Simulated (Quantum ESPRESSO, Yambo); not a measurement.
# A GW chain in Yambo: Te2W (2H monolayer), part 3 of 3

Wanted: ground state, empty states, screening and self-energy for Te2W (2H monolayer).

Quantum ESPRESSO 7.5 and Yambo 5.3.0; PBE and many-body steps on it, plane waves. Known limits of the many-body steps: not at the basis limit; no spin-orbit coupling.

So far. Step 3 (Bands along the symmetry lines): The gap is 1.053 eV, as in the run before at this level. Step 4 (Empty states on the mesh, 6×6×1 mesh, 118 bands): On this mesh the gap is 1.053 eV.

### 6. Screening and self-energy, 6×6×1 mesh, 118 bands, screening to 108.8 eV

Now the one-shot GW correction: screening in the RPA, then the self-energy of the levels asked for.

This step: G0W0 on PBE, plane waves, norm-conserving pseudopotentials.

gw1.in reads:

```
HF_and_locXC
gw0
dyson
ppa
em1d
rim_cut
rim_w
RandQpts= 3000000
RandGvec= 100 RL
CUTGeo= "slab z"
RandGvecW= 9 RL
EXXRLvcs= 88 Ry
VXCRLvcs= 352 Ry
Chimod= "HARTREE"
% BndsRnXp
 1 | 118 |
%
NGsBlkXp= 8 Ry
% LongDrXp
 1 | 1 | 0 |
%
% GbndRnge
 1 | 118 |
%
DysSolver= "n"
ExtendOut
PPAPntXp= 27.21138 eV
% QPkrange
 7 | 7 | 30 | 33 |
 1 | 1 | 30 | 33 |
%
```

The run is started by

```bash
OMP_NUM_THREADS=2 mpirun -n 2 yambo -F gw1.in -J gw1 -C gw1 > gw1.log
```

Log:

```text
 Yambo, version 5.3.0

 [02] CORE Variables Setup
 =========================

  [... cell, symmetries and grids as in the set-up ...]

  [02.05] Energies & Occupations
  ==============================

  [X] === General ===
  [X] Electronic Temperature                        :  0.000000  0.000000 [eV K]
  [X] Bosonic    Temperature                        :  0.000000  0.000000 [eV K]
  [X] Finite Temperature mode                       : no
  [X] El. density                                   :  0.33173E+24 [cm-3]
  [X] Fermi Level                                   :  2.905434 [eV]

  [X] === Gaps and Widths ===
  [X] Conduction Band Min                           :  1.052802 [eV]
  [X] Valence Band Max                              :  0.000000 [eV]
  [X] Filled Bands                                  :  31
  [X] Empty Bands                                   :   32  118
  [X] Direct Gap                                    :  1.052802 [eV]
  [X] Direct Gap localized at k                     :   7
  [X] Indirect Gap                                  :  1.052802 [eV]
  [X] Indirect Gap between kpts                     :   7   7
  [X] Last valence band width                       :  0.858507 [eV]
  [X] 1st conduction band width                     :  1.955888 [eV]

 [03] Transferred momenta grid and indexing
 ==========================================

 IBZ Q-points                                      :   7
 BZ  Q-points                                      :   36

 K/Q-points units:
 rlu = crystal or reduced units; cc = cartesian coordinates; iku = interal k-units

 Q [1]          [rlu]:  0.000000  0.000000  0.000000
 Q [2]          [rlu]:  0.95346E-17  0.16667       0.0000
 Q [3]          [rlu]:  0.19069E-16  0.33333       0.0000
 Q [4]          [rlu]: -0.28604E-16 -0.50000       0.0000
 Q [5]          [rlu]:  0.166667  0.166667  0.000000
 Q [6]          [rlu]:  0.166667  0.333333  0.000000
 Q [7]          [rlu]:  0.333333  0.333333  0.000000

 [04] Coloumb potential Random Integration (RIM)
 ===============================================

 Performing RIM of v_slab

  [04.01] RIM initialization
  ==========================

  * Diagonal components only detected *

  8 x (sBL volume)        :  0.043705 [a.u.]
  sBZ random points       :  3000000
  Points outside the sBZ  :  24000829
  RL volume               :  0.196672 [a.u.]
  Integrated volume       :  0.196665 [a.u.]

  [04.02] RIM integrals
  =====================

  Gamma point sphere radius             :  0.042169 [a.u.]
  Points outside the sphere             :  2398884
  [Int_sBZ(q=0) 1/q^2]*(Vol_sBZ)^(-1/3) =:  7.596496
                                 should be <:  7.795600

  Summary of Coulomb integrals for non-metallic bands |Q|[au] RIM/Bare

  Q [1] 0.100000E-4 0.974459 * Q [2] 0.179593 1.054438
  Q [5] 0.311064 1.038380 * Q [3] 0.359185 1.031514
  Q [6] 0.475157 1.019609 * Q [4] 0.538778 1.015503
  Q [7] 0.622127 1.011610
  Non-periodic chartesian directions : none
  Optical renormalization            :  32.12534 [au]
  Polarizability dimension           : length

 [05] Coloumb potential CutOffslab
 =================================

 Cut directionsZ
 Slab Cutoff:Z
 Symmetry test passed : yes

 [06] Dipoles
 ============

  [06.01] Setup: observables and procedures
  =========================================

  [WARNING] [x,Vnl] slows the Dipoles computation. To neglect it rename the ns.kb_pp file

 [07] Dynamic Dielectric Matrix (PPA)
 ====================================

 [WR./gw1//ndb.pp]---------------------------------------------------------------
  Brillouin Zone Q/K grids (IBZ/BZ)                :    7   36    7   36
  RL vectors                                       :  21041 [WF]
  Coulomb cutoff potential                         : slab z
  Electronic Temperature                           :  0.000000 [K]
  Bosonic    Temperature                           :  0.000000 [K]
  PPA    diel. fun.  energies                      : Perdew, Burke & Ernzerhof(X)+Perdew, Burke & Ernzerhof(C)
  wavefunctions                                    : Perdew, Burke & Ernzerhof(X)+Perdew, Burke & Ernzerhof(C)
  Global Gauge                                     : length
  X matrix size                                    :   443
  X band range                                     :    1  118
  X e/h energy range                               : -1.000000 -1.000000 [eV]
  X Time ordering                                  : R
  X Hxc Kernel                                     : HARTREE
  X Drude frequency                                :  0.000000  0.000000
  X poles                                          :  100.0000 [o/o]
  RL vectors in the sum                            :  21041
  [r,Vnl] included                                 : yes
  Field direction                                  :  0.707107E-5  0.707107E-5   0.00000
  BZ energy Double Grid                            : no
  BZ energy DbGd points                            : 0
  BZ Q point size factor                           : -1.000000
  X Optical Averaged directions                    : none

 [08] Local Exchange-Correlation + Non-Local Fock
 ================================================

 [VXC] Plane waves :  140513
 [EXS] Plane waves :  17501

 QP @ state[ 1 ] K range:  1  1
 QP @ state[ 1 ] b range:   30   33
 QP @ state[ 2 ] K range:   7   7
 QP @ state[ 2 ] b range:   30   33

 [xc] Functional : Perdew, Burke & Ernzerhof(X)+Perdew, Burke & Ernzerhof(C)
 [xc] LIBXC used to calculate xc functional
  PP Number of Atomic Species                      :  2
  NLCC RL compoments                               :  140513
  PP Number of Atomic Species                      :  2
  NLCC RL compoments                               :  140513

 [xc] E_xc :  -48.53661 [Ha]
      E_xc :  -97.07322 [Ry]

  Local XC kind (lXC) : Perdew, Burke & Ernzerhof(X)+Perdew, Burke & Ernzerhof(C)
  Non-Local XC kind (nlXC) : Hartree-Fock

  Corrections @ K [1] :  [eV]
 <30|nlXC|30> = -16.56300 -0.21572E-17 <30|lXC|30> = -15.69488  0.000000
 <31|nlXC|31> = -14.81867 -0.73755E-17 <31|lXC|31> = -14.15310 -0.94408E-16
 <32|nlXC|32> = -10.57863  0.11768E-17 <32|lXC|32> = -14.71703  0.18882E-15
 <33|nlXC|33> = -10.57863  0.40293E-17 <33|lXC|33> = -14.71703 -0.23602E-16

  Corrections @ K [7] :  [eV]
 <30|nlXC|30> = -16.28233 -0.12708E-16 <30|lXC|30> = -14.08969  0.000000
 <31|nlXC|31> = -14.70626  0.74402E-18 <31|lXC|31> = -14.67858 -0.14161E-15
 <32|nlXC|32> = -11.44462  0.98266E-18 <32|lXC|32> = -15.56568 -0.18882E-15
 <33|nlXC|33> = -9.682329  0.73239E-18 <33|lXC|33> = -13.95755 -0.11801E-15

  [08.01] Hartree-Fock occupations report
  =======================================

  [Hartree-Fock] === General ===
  [Hartree-Fock] Electronic Temperature             :  0.000000  0.000000 [eV K]
  [Hartree-Fock] Bosonic    Temperature             :  0.000000  0.000000 [eV K]
  [Hartree-Fock] Finite Temperature mode            : no
  [Hartree-Fock] El. density                        :  0.33173E+24 [cm-3]
  [Hartree-Fock] Fermi Level                        :  2.905434 [eV]

  [Hartree-Fock] === Gaps and Widths ===
  [Hartree-Fock] Conduction Band Min                :  1.342309 [eV]
  [Hartree-Fock] Valence Band Max                   : -0.027685 [eV]
  [Hartree-Fock] Filled Bands                       :  31
  [Hartree-Fock] Empty Bands                        :   32  118
  [Hartree-Fock] Direct Gap                         :  1.971546 [eV]
  [Hartree-Fock] Direct Gap localized at k          :   5
  [Hartree-Fock] Indirect Gap                       :  1.369994 [eV]
  [Hartree-Fock] Indirect Gap between kpts          :   7   5
  [Hartree-Fock] Last valence band width            :  1.147408 [eV]
  [Hartree-Fock] 1st conduction band width          :  5.804780 [eV]

 [09] Dyson equation: Newton solver
 ==================================

  [09.01] RIM-W interpolation
  ===========================

  [WARNING] RIM-W works only for 2D semiconductors with slab cutoff
  Found compatible q grid: 2D
  q_min[ 1 ]:  0.16667      0.41677E-11   0.0000     [rlu]
   0.166667  0.083333  0.000000 [iku]
  q_min[ 2 ]:  0.95346E-17  0.16667       0.0000     [rlu]
  -0.10803E-10  0.16667       0.0000     [iku]
  G-vectors :   9
  G-vectors loaded:   63
  Number of interpolated frequencies:  2

  Evaluating coefficients q = 0
  Evaluating coefficients q = 0

  [09.02] RIM-W integrals
  =======================

  8 x (sBL volume)        :  0.043705 [a.u.]
  sBZ random points       :  3000000
  Points outside the sBZ  :  24000829
  RL volume               :  0.196672 [a.u.]
  Integrated volume       :  0.196665 [a.u.]

  [09.03] RIM integrals
  =====================

  Comparison between head Wc = W - v averages: < Wc > [au] RIM-W/RIM

   < -Wc [Q = 1] > 0.427113E-1 0.847431E-4 * < -Wc [Q = 2] > 0.005417 0.005234
   < -Wc [Q = 3] > 0.967609E-3 0.949329E-3 * < -Wc [Q = 4] > 0.330501E-3 0.327155E-3
   < -Wc [Q = 5] > 0.001403 0.001370 * < -Wc [Q = 6] > 0.465011E-3 0.459893E-3
   < -Wc [Q = 7] > 0.223782E-3 0.222295E-3

  Comparison between head Wc = W - v averages: < Wc > [au] RIM-W/RIM

   < -Wc [G = 1,G`=0] > 0.427113E-1 0.847431E-4 * < -Wc [G = 2,G`=0] >-0.002461 0.000000
   < -Wc [G = 3,G`=0] >-0.002461 0.000000 * < -Wc [G = 4,G`=0] >-0.347417E-4  0.00000
   < -Wc [G = 5,G`=0] >-0.347417E-4  0.00000 * < -Wc [G = 6,G`=0] > 0.174972E-3  0.00000
   < -Wc [G = 7,G`=0] > 0.174972E-3  0.00000 * < -Wc [G = 8,G`=0] >-0.176176E-4  0.00000
   < -Wc [G = 9,G`=0] >-0.176176E-4  0.00000

 [10] G0W0 (W PPA)
 =================

 [  GW  ] Bands range     :    1  118
 [GW/PPA] G damping       :  0.100000 [eV]

 QP @ state[ 1 ] K range:  1  1
 QP @ state[ 1 ] b range:   30   33
 QP @ state[ 2 ] K range:   7   7
 QP @ state[ 2 ] b range:   30   33

  Sc/G bands                                       :    1  118
  Sc/G damping                                     :  0.100000 ev
  Sc bands terminator                              : no
  Sx RL components                                 :  17501

  QP @ state[ 1 ] K range                          :  1  1
  QP @ state[ 1 ] b range                          :   30   33
  QP @ state[ 2 ] K range                          :   7   7
  QP @ state[ 2 ] b range                          :   30   33
  GF energies kind                                 : Perdew, Burke & Ernzerhof(X)+Perdew, Burke & Ernzerhof(C)
  GF WF`s kind                                     : Perdew, Burke & Ernzerhof(X)+Perdew, Burke & Ernzerhof(C)
  Xs energies kind                                 : Perdew, Burke & Ernzerhof(X)+Perdew, Burke & Ernzerhof(C)
  Xs WF`s kind                                     : Perdew, Burke & Ernzerhof(X)+Perdew, Burke & Ernzerhof(C)

 [14] Game Over & Game summary
```

This step gave:

* G0W0 gap on the points computed: 1.762 eV
* starting gap on the mesh: 1.053 eV
* k of the valence top: 0.3333, 0.3333, 0
* k of the conduction bottom: 0.3333, 0.3333, 0
* least direct G0W0 gap on the computed points: 1.762 eV
* Z at the valence top: 0.7327
* Z at the conduction bottom: 0.7273

The gap on the mesh goes from 1.05 eV to 1.76 eV, a correction of +0.71 eV.

Limits: finite bands, cutoff and mesh; no spin-orbit coupling. v1 is the top filled band, c1 the lowest empty one. Levels before and after the correction, in eV, zero at the valence-band top of each column:

```csv
,conduction bottom,valence top
Kohn-Sham,1.05,0.00
G0W0,1.76,0.00
```

```
                        level  energy (eV)
Kohn-Sham  (0.333 0.333 0) v2       -1.895
Kohn-Sham  (0.333 0.333 0) v1        0.000
Kohn-Sham  (0.333 0.333 0) c1        1.053
Kohn-Sham  (0.333 0.333 0) c2        2.066
     G0W0  (0.333 0.333 0) v2       -2.303
     G0W0  (0.333 0.333 0) v1        0.000
     G0W0  (0.333 0.333 0) c1        1.762
     G0W0  (0.333 0.333 0) c2        2.680
```

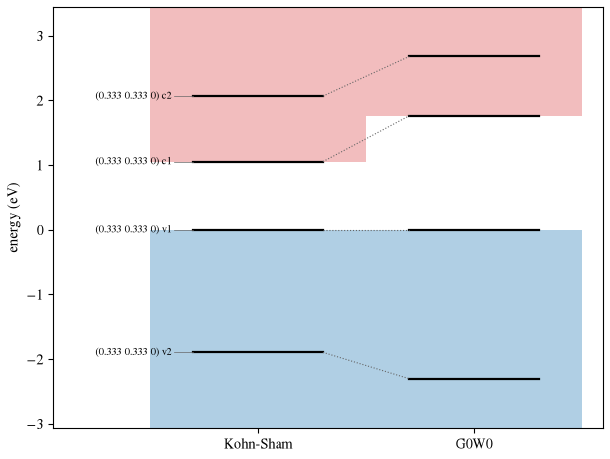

Levels before and after the correction. Shaded: valence and conduction bands.

### 7. Where the time went

Times are wall times on the hardware named with each run, good to a factor of about two.

```csv
step,time,memory (GiB)
ground state,67 s,0.94
bands along the symmetry lines,19 s,0.69
empty states on the mesh,51 s,1.2
```

### 8. Results

| Item | Value |
| --- | --- |
| PBE gap | 1.05 eV, direct |
| G0W0 gap on the mesh | 1.76 eV |
| GW settings | 6×6×1 mesh, 118 bands, screening to 108.8 eV, Godby-Needs plasmon pole |
| known limits | not at the basis limit; no spin-orbit coupling |

What this shows: G0W0 moves the gap on the mesh from 1.05 eV to 1.76 eV (+0.71 eV), with Z of 0.73 and 0.73 at the edges. Only 2 of the mesh's irreducible points were corrected, so a valley elsewhere could overtake. The dearest step here is «screening and self-energy». Bands and cutoff are finite, so the gap is not at the basis limit. The miss can reach some tenths of an eV and take either sign; the mesh is an error of its own. In the G0W0 run levels were corrected at 2 k points alone, so a gap called «on the mesh» is the least over those, and an edge elsewhere would be missed. The many-body steps are scalar-relativistic: spin-orbit coupling is not in them.

[Paths, hosts, dates, memory and timing lines, banners, echoed tables and standing remarks are left out of the program output.]

[Logs are printed without paths, hosts, clocks, repeated set-up lines and the standing remarks that a program may print on its own settings, such as how far it seeks lower states.]

[Runs of the session that timed out or met a known fault of the program may be left out.]

[Hosts, paths, dates, database ids (printed as entryN), source tags and the programs' standing remarks are cut or masked in the printed files.]
